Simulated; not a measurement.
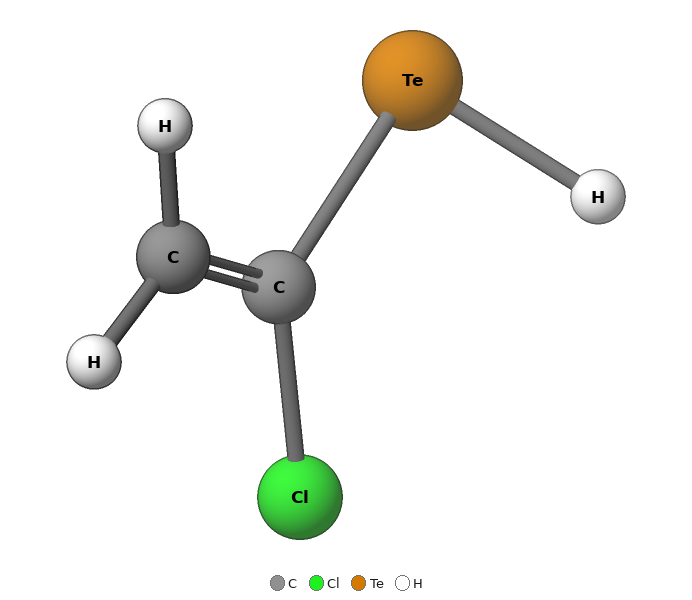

The picture shows the input geometry.

Input file:

```yaml
crystal:
  periodic: [false, false, false]
  atoms:
    - {symbol: C, position_ang: [0.204267, -0.186337, 1.192875]}
    - {symbol: C, position_ang: [-0.222274, 0.162652, -0.012448]}
    - {symbol: Cl, position_ang: [-1.884576, 0.529249, -0.296005]}
    - {symbol: Te, position_ang: [1.102547, 0.426413, -1.625780]}
    - {symbol: H, position_ang: [-0.469889, -0.214845, 2.041298]}
    - {symbol: H, position_ang: [1.241102, -0.454623, 1.352132]}
    - {symbol: H, position_ang: [0.090022, -0.330508, -2.697873]}
basis:
  gaussian: {orbitals: def2-SVP}
hamiltonian: {xc: {name: BLYP}}
md: {timestep: 0.5 fs, n_steps: 50, ensemble: nve, temperature: 1000, initial_velocities: maxwell_boltzmann, seed: 971}
```

Command:

```sh
dft run in.yaml --threads 2 --pin off --events-out ev --progress --plain --max-ram 4352MiB
```

Output (its end):

```
mean field -21928.80591295 eV, -805.8687534224 hartree, gradient 1.2e-5 eV, S^2 0.000000; 1 other end points of the search recorded, 0 dependent functions left out
the calculation of the forces begins
reference -21928.80622174 eV, -805.8687647704 hartree; 28, 28 occupied and 59, 59 virtual orbitals, 1005 factors
md step    50: t =    25.00 fs  T =   291.7 K  F+E_penalty+E_count = -21928.80591295 eV  E_kin = 0.188550 eV  conserved = -21928.61736293 eV  (30 SCF iters)
Total energy: -21928.80622174 eV, -805.8687647704 hartree
Atom 0 at     0.285383    -0.123255     1.200167 Å, force     1.393909    -0.923344     4.064775 eV/Å
Atom 1 at    -0.257581    -0.091410     0.024901 Å, force    -1.344573     1.845755    -3.929918 eV/Å
Atom 2 at    -1.973815     0.566763    -0.286673 Å, force     1.011317    -0.771164     0.503447 eV/Å
Atom 3 at     1.120456     0.429094    -1.631369 Å, force    -0.214327    -0.443061    -0.293374 eV/Å
Atom 4 at    -0.342708     0.106503     2.090592 Å, force     0.154463    -0.160452    -0.161828 eV/Å
Atom 5 at     1.341975    -0.479308     1.467629 Å, force    -1.112701     0.480215    -0.709766 eV/Å
Atom 6 at     0.187532    -0.010186    -3.015331 Å, force     0.111913    -0.027949     0.526664 eV/Å
Dipole moment:     0.243980    -0.002168     0.117623 e Å
```

The calculation finished and met its thresholds.

Run time: the run behind this (7 atoms in its input) took 68 s of wall time on 2 threads of Arm Neoverse V1. The host was shared, so the time is rough. The program was a development build.
